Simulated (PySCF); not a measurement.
Input

```
{"job": {"xc": "wB97X-D", "basis": "pcSseg-1", "solvent": "water", "kind": "nmr", "pop": true}, "charge": 0, "multiplicity": 1}
C      2.316501    -0.081636     0.223440
S      0.870085     0.309701     1.249367
C     -0.416357    -0.349433     0.153050
C     -0.832516     0.516140    -1.040384
O     -2.189824     0.521437    -0.598327
C     -1.857396    -0.144906     0.620354
H      2.381722    -1.156897     0.081985
H      3.187096     0.276132     0.762224
H      2.232581     0.428383    -0.731789
H     -0.158732    -1.378536    -0.096334
H     -0.404354     1.523796    -1.036628
H     -0.721826     0.067171    -2.031023
H     -1.957424     0.517258     1.485431
H     -2.450234    -1.049083     0.774760
```

Run with:

```sh
OMP_NUM_THREADS=1 python ens_run.py task.json out
```

Geometry: GFN2-xTB.

Method: wB97X-D/pcSseg-1, SCF density, in a water solvent model, non-relativistic in PySCF 2.14.0.

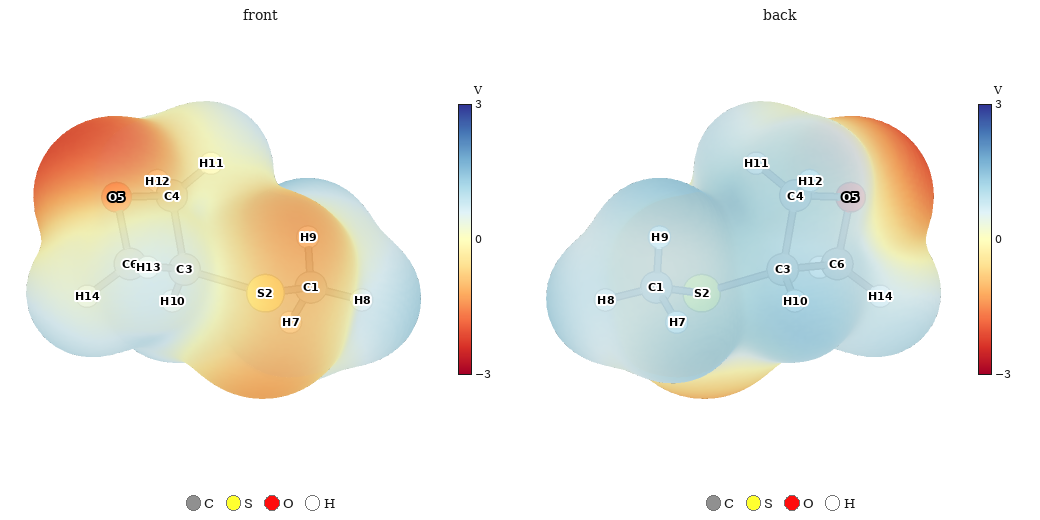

C4H8OS. The electrostatic potential painted on the density surface at 0.002 e/bohr³, seen from the front and from behind; the colour scale runs from red (negative) to blue (positive).

### Which sites attract a positive test charge, and which a negative one?

A positive charge is drawn to the negative regions and a negative charge to the positive ones. The most negative region (about −2.0 V) lies over O5, the most positive (about +1.3 V) over C4, H9 and H10. O5 is a likely acceptor of a hydrogen bond.

Cost: the wB97X-D/pcSseg-1 NMR shielding run behind this (14 atoms in its input) took 24 s on one thread of AMD EPYC 7B13, with a peak memory of 0.86 GiB. The host was shared with other jobs.
